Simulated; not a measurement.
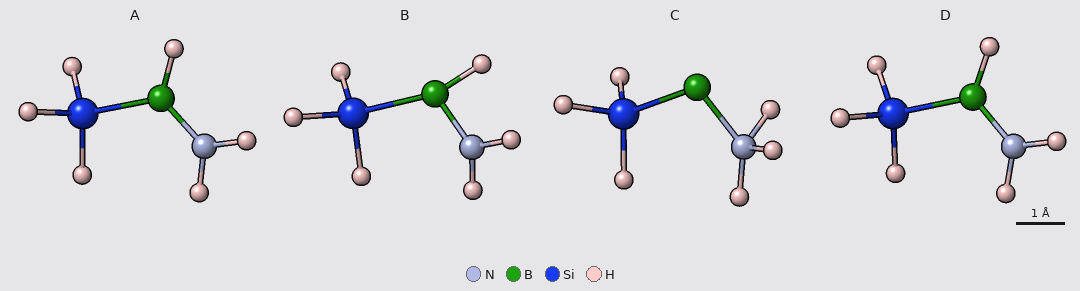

4 geometries from a converged minimum-energy path of BSiNH6, shuffled. Style: ball-and-stick. Shown at a tilt.

All numbers below come from RKS PBE-D4/STO-3G. Settings: 9 movable images; climbing image; force threshold 0.05 eV/Å; iteration limit 60; starting path through a guess of the saddle point.

Q: One of them is the converged climbing image. Which?

A: C. In order along the path, whose images run from 0 to 10: A (image 1, 0.0 kcal/mol), D (image 2, +0.2 kcal/mol), B (image 5, +43.9 kcal/mol), C (image 8, +155.0 kcal/mol). A hydrogen atom shifts from one atom to another. Breaking: B–H (1.18 → 2.27 Å). Forming: H–N (2.18 → 1.07 Å).

Limits of the set-up: STO-3G is a minimal basis, so the numbers are rough.

Cost: of two timed runs behind this, the shorter needed 33 s of wall time and the longer 1.8 min, on one thread of Arm Neoverse V2. The hosts were shared, and the program was a development build.
